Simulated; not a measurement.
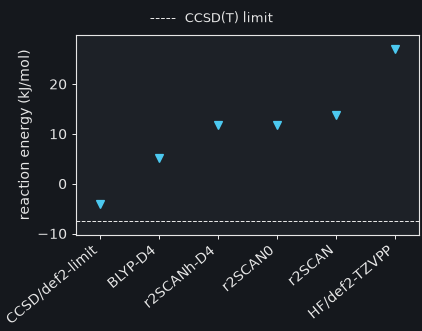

Electronic reaction energy of CHCl₂F (FC(Cl)Cl) + HBr (Br) → CHBrCl₂ (ClC(Cl)Br) + HF (F) (SMILES in brackets) at several levels (functionals in def2-TZVPP unless a basis is named), isolated molecules at PBE0-D4 triple-zeta geometries, minima by their frequencies, no zero-point or thermal terms. The line is frozen-core CCSD(T) at the basis limit (MP2 extrapolated from triple and quadruple zeta, plus CCSD(T) less MP2 in a smaller set). No dispersion term is added to r2SCAN0 and r2SCAN. The limit lies 8.2 kJ/mol from CCSD(T)/def2-TZVPP, so the line itself is uncertain by a part of that.

### What range do the values span, the line included?

From −7.5 kJ/mol (CCSD(T) limit) to 27.0 kJ/mol (HF/def2-TZVPP).

### Which level comes closest to the line (CCSD(T) limit), and which misses most?

Closest CCSD/def2-limit (−4.1 kJ/mol), against −7.5 kJ/mol; farthest HF/def2-TZVPP (27.0 kJ/mol).

Note: no scalar relativity up to krypton; outer-core shells are correlated without core-valence functions, which makes the correlated values less sure.
